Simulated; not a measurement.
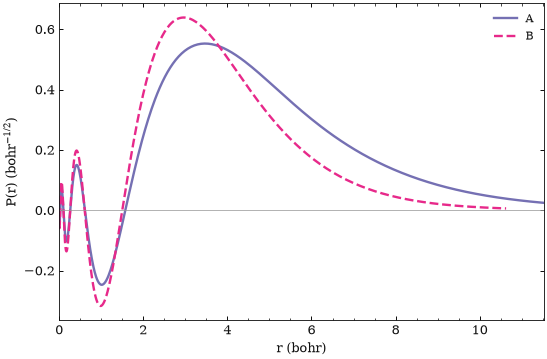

Two charge states of dysprosium were computed: Dy in [Xe] 4f10 6s2; Dy⁺ in [Xe] 4f8 5d1 6s2. Level of theory: scalar-relativistic Kohn-Sham, PBE, spin-unpolarised, spherical densities, finite nucleus. Computed with the in-house radial solver.

The plot shows P(r) = r R(r) of the 6s orbital in both runs (large components where relativistic).

**Assign A and B.**

A is Dy in [Xe] 4f10 6s2 (⟨r⟩ = 4.11 bohr, eigenvalue −3.75 eV); B is Dy⁺ in [Xe] 4f8 5d1 6s2 (⟨r⟩ = 3.34 bohr, eigenvalue −11.0 eV). Fewer electrons screen less, so the orbital shrinks.

Timing: two timed runs behind this took 0.22 s of wall time each, on one thread (processor not recorded).
